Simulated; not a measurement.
**Sr-Na mixtures: scan of ordered alloys across composition from a Python script**

A script is to give a scan of ordered alloys across composition; the system is Sr-Na mixtures.

Program: the Python package of the program. Level of theory: DFT PBEsol, plane waves, PAW. These are calculated values, not measurements.

### Step 1. The system

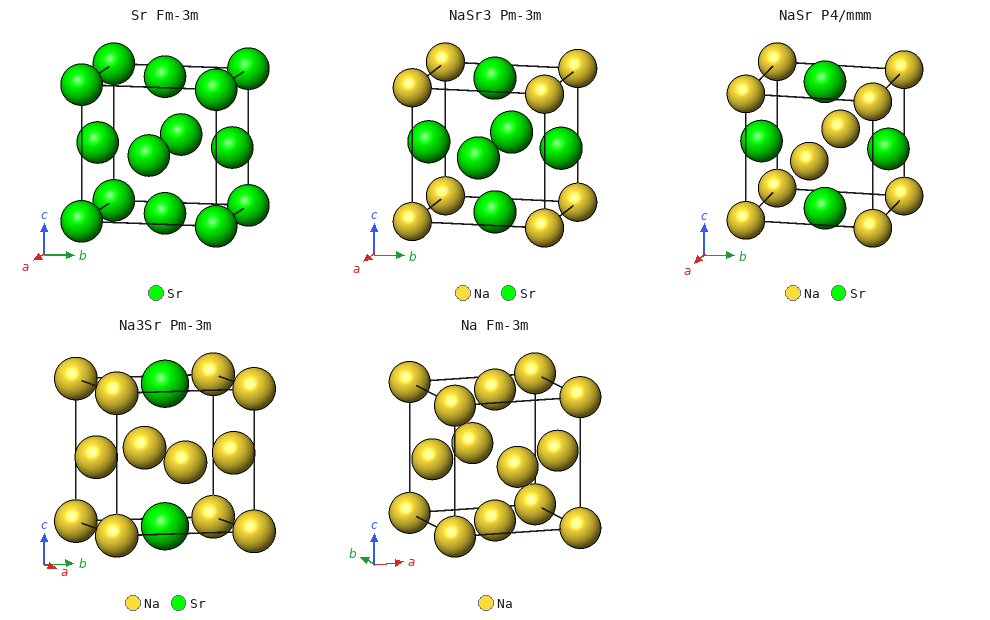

The starting structures, one conventional cell each, each at its own scale.

The script holds or builds the structure itself.

### Step 2. Script

Input file sr_alloy.py:

```python
'''Mixing of Sr and Na on the fcc lattice, after relaxing atoms and volume at fixed cell shape.'''

from collections import Counter
from dataclasses import dataclass

import dft as az
import numpy as np


@dataclass(frozen=True)
class Settings:
    cutoff: int = 520
    k_spacing: float = 0.33
    filling: str = 'gaussian'
    smearing_width: float = 0.1


cfg = Settings()


def fcc(a_site, a):
    return (
        az.Lattice.fcc(a)
        .space_group(225)
        .atom(a_site, [0, 0, 0])
        .primitive()
    )

A_FIRST, A_LAST = 6.08, 5.39


def solve(name, crystal):
    calc = (
        crystal.calculation()
        .functional(az.Functional.PBESOL)
        .basis(cfg.cutoff)
        .kpoints(spacing=cfg.k_spacing)
        .occupations(cfg.filling, width=cfg.smearing_width)
        .band_table()
    )
    calc = calc.relax(force_tolerance=0.03, max_steps=60, fix_cell=['shape'])
    return calc.run()


def volume_per_atom(outcome):
    return abs(np.linalg.det(outcome.lattice.cell_ang)) / len(outcome.lattice.sites)


def counts(outcome):
    return Counter(site.symbol for site in outcome.lattice.sites)

# ordered cells: the first k mixed sites take the second element
phases = {}
for k in range(4 + 1):
    a = A_FIRST + (A_LAST - A_FIRST) * k / 4
    cell = fcc('Sr', a).conventional().resolved()
    sites = [site.position for site in cell.sites if site.symbol == 'Sr']
    for position in sites[:k]:
        cell = cell.substitution('Na', at=position, replaces='Sr')
    phases[f'Sr{4 - k}Na{k}'] = cell.resolved()

done = {name: solve(name, crystal) for name, crystal in phases.items()}

# mixing quantities against the straight line between the end members, both on this lattice
x = {name: counts(o)['Na'] / (counts(o)['Sr'] + counts(o)['Na']) for name, o in done.items()}
first, last = min(x, key=x.get), max(x, key=x.get)
energy = {name: o.report['energy_sigma0_ev'] / len(o.lattice.sites) for name, o in done.items()}
volume = {name: volume_per_atom(o) for name, o in done.items()}
rows = []
for name in sorted(done, key=x.get):
    line = lambda table: (1 - x[name]) * table[first] + x[name] * table[last]
    rows.append((name, x[name], 1000 * (energy[name] - line(energy)), volume[name], 100 * (volume[name] / line(volume) - 1)))
print('      cell       x(Na)  E_mix (meV/atom)  V (A^3/atom)  excess V (%)')
for row in rows:
    print(f'{str(row[0]):>10}  {row[1]:10.3f}  {row[2]:+16.1f}  {row[3]:12.3f}  {row[4]:+12.2f}')
# a fit of these few cells to Omega x(1 - x); small periodic cells, not a random solution
shape = np.array([row[1] * (1 - row[1]) for row in rows])
print('Omega =', round(float(shape @ [row[2] for row in rows] / (shape @ shape)), 1), 'meV/atom')
```

### Step 3. The input behind the calls

The package turns the script's settings into the engine's input (first run):

```yaml
crystal:
  lattice:
    - [6.08, 0.0, 0.0]
    - [3.722926269407954e-16, 6.08, 0.0]
    - [3.722926269407954e-16, 3.722926269407954e-16, 6.08]
  atoms:
    - { symbol: Sr, position: [0.0, 0.0, 0.0] }
    - { symbol: Sr, position: [0.0, 0.5, 0.5] }
    - { symbol: Sr, position: [0.5, 0.0, 0.5] }
    - { symbol: Sr, position: [0.5, 0.5, 0.0] }
basis:
  ecutwfc: 520.0
kpoints:
  mp_grid:
    kspacing: 0.33
hamiltonian:
  xc: pbesol
scf:
  occupations:
    method: gaussian
    width: 0.1
relax:
  f_tol: 0.03
  max_steps: 60
  cell:
    fix: [shape]
output:
  eigenvalues: true
```

### Step 4. Launch

Command:

```console
$ python sr_alloy.py
```

Standard output:

```text
      cell       x(Na)  E_mix (meV/atom)  V (A^3/atom)  excess V (%)
    Sr4Na0       0.000              +0.0        52.027         +0.00
    Sr3Na1       0.250             +48.3        48.708         +1.24
    Sr2Na2       0.500             +53.7        44.577         +0.86
    Sr1Na3       0.750             +45.9        41.297         +2.52
    Sr0Na4       1.000              +0.0        36.365         +0.00
Omega = 234.0 meV/atom
```

It took 80 s on 1 thread of Arm Neoverse V1, shared host; peak memory 0.55 GiB.

### Step 5. Run by run

The 5 runs, in the order started:

| run | system | space group at the end | energy (eV/atom) | from the elements (meV/atom) | final volume (Å³/atom) | pressure (GPa) | SCF cycles in all | CPU time (s) |
| --- | --- | --- | --- | --- | --- | --- | --- | --- |
| 1 | Sr (4 atoms) | Fm-3m | -3492.2218 | 0.0 | 52.03 | 0.00 | 23 | 21 |
| 2 | NaSr3 (4 atoms) | Pm-3m | -2988.0814 | 48.3 | 48.71 | 0.02 | 22 | 15 |
| 3 | NaSr (4 atoms) | P4/mmm | -2483.9838 | 53.7 | 44.58 | 0.03 | 21 | 22 |
| 4 | Na3Sr (4 atoms) | Pm-3m | -1979.8995 | 45.9 | 41.30 | 0.01 | 19 | 12 |
| 5 | Na (4 atoms) | Fm-3m | -1475.8533 | 0.0 | 36.37 | 0.04 | 18 | 9.5 |

Energies are extrapolated to zero smearing width, as in the script. Totals carry meaning only in balanced differences at one level of theory.

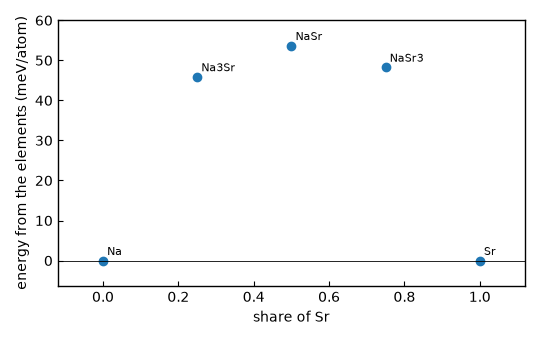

Energy from the elements against composition.

### Step 6. How the relaxation of run 2 went

Relaxation path:

| step | E - E(step 1) (eV/cell) | largest force component (eV/Å) | pressure (GPa) | volume (Å³) |
| --- | --- | --- | --- | --- |
| 1 | 0.0000 | 0.0000 | -0.54 | 206.16 |
| 2 | -0.0102 | 0.0000 | -0.38 | 202.64 |
| 3 | -0.0192 | 0.0000 | 0.02 | 194.83 |
| 4 | -0.0191 | 0.0000 | 0.02 | 194.83 |

Step 1 is the start. Step 4 repeats the geometry before it on a plane-wave basis chosen anew for that cell, so its energy need not be comparable with the rows above.

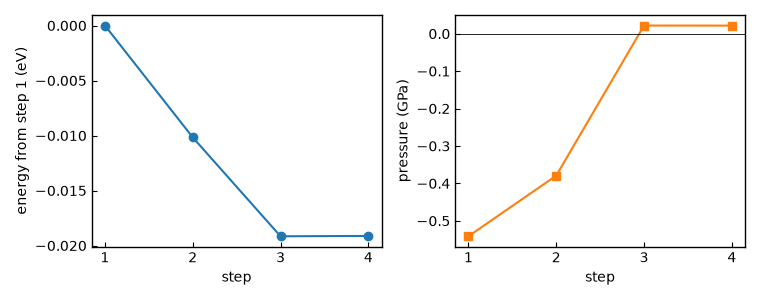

Energy and pressure along the relaxation.

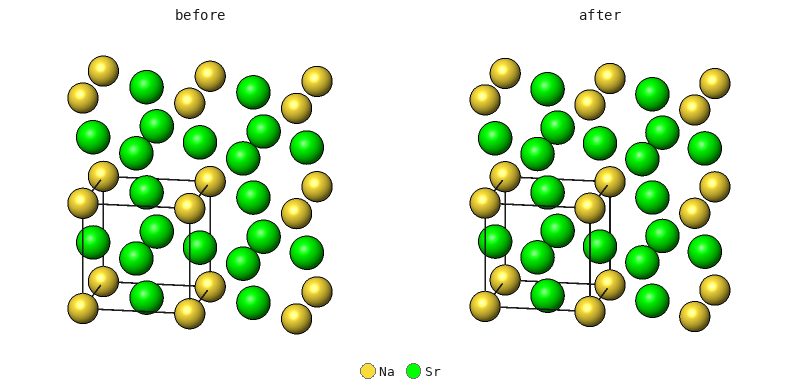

The structure before (left) and after (right) the relaxation, drawn at the same scale.

|  | before | after | change |
| --- | --- | --- | --- |
| a (Å) | 5.907 | 5.797 | -1.9 % |
| b (Å) | 5.907 | 5.797 | -1.9 % |
| c (Å) | 5.907 | 5.797 | -1.9 % |
| volume (Å³/atom) | 51.54 | 48.71 | -5.5 % |
| shortest distance (Å) | 4.177 | 4.099 | -1.9 % |
| space group (0.01 Å) | Pm-3m | Pm-3m | same |

The run keeps the 48 symmetry operations of the start, so it could not have lowered the symmetry.

### Step 7. How the relaxation of run 4 went

Relaxation path:

| step | E - E(step 1) (eV/cell) | largest force component (eV/Å) | pressure (GPa) | volume (Å³) |
| --- | --- | --- | --- | --- |
| 1 | 0.0000 | 0.0000 | -0.34 | 172.11 |
| 2 | -0.0033 | 0.0000 | -0.26 | 170.36 |
| 3 | -0.0074 | 0.0000 | 0.01 | 165.19 |
| 4 | -0.0073 | 0.0000 | 0.01 | 165.19 |

Step 1 is the start. Step 4 repeats the geometry before it on a plane-wave basis chosen anew for that cell, so its energy need not be comparable with the rows above.

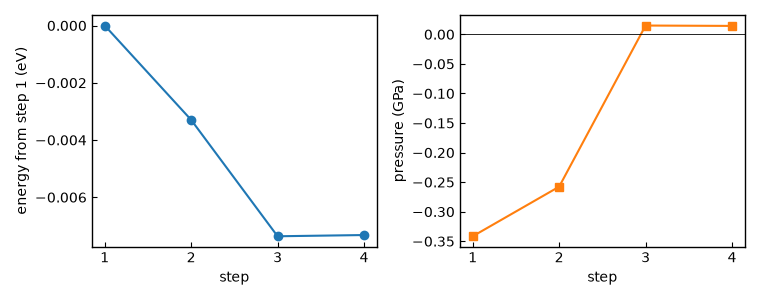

Energy and pressure along the relaxation.

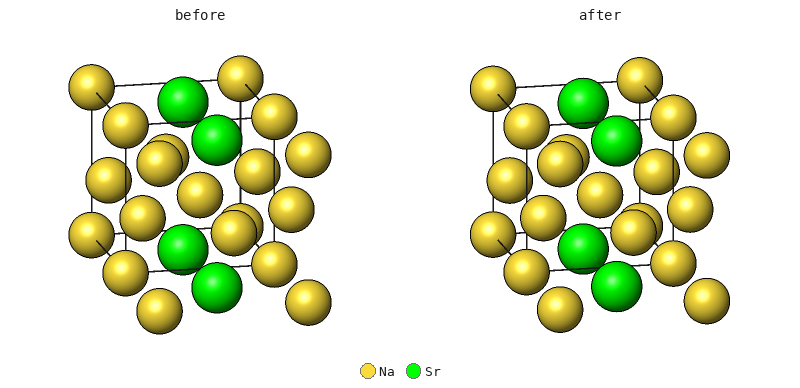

Before and after, at one scale. The change is too small to see at this scale.

|  | before | after | change |
| --- | --- | --- | --- |
| a (Å) | 5.562 | 5.487 | -1.4 % |
| b (Å) | 5.562 | 5.487 | -1.4 % |
| c (Å) | 5.562 | 5.487 | -1.4 % |
| volume (Å³/atom) | 43.03 | 41.30 | -4.0 % |
| shortest distance (Å) | 3.933 | 3.880 | -1.4 % |
| space group (0.01 Å) | Pm-3m | Pm-3m | same |

Forces and stress were held to the start's 48 operations: a distortion of lower symmetry was not tested.

### Step 8. Outcome

| quantity | value |
| --- | --- |
| runs compared | 5 |
| energy of NaSr3 (run 2) from the elements | 48 meV/atom |
| energy of NaSr (run 3) from the elements | 54 meV/atom |
| energy of Na3Sr (run 4) from the elements | 46 meV/atom |

**Reading.** Mixing energies: +46 meV an atom at x(Sr) = 0.25 (volume +2.5 % off the straight line), +54 meV an atom at x(Sr) = 0.50 (volume +0.9 % off the straight line) and +48 meV an atom at x(Sr) = 0.75 (volume +1.2 % off the straight line). All are positive, so the end members on this lattice are favoured over these cells. In run 2, the volume shrank by 5.5 % over 2 moves, and the space group stayed Pm-3m. In run 4, the volume shrank by 4.0 % over 2 moves, and the space group stayed Pm-3m. What to keep in mind:
- Atoms and volume are relaxed with the cell's shape held, which in cells of lower than cubic symmetry can hide stresses and shift volumes.
- These are small ordered cells, with both end members on the same lattice, which need not be their own; they aren't random solutions. Differences under about 40 meV an atom lie within the error of mesh and functional.
- The cells are prototypes set up for this calculation and needn't exist.
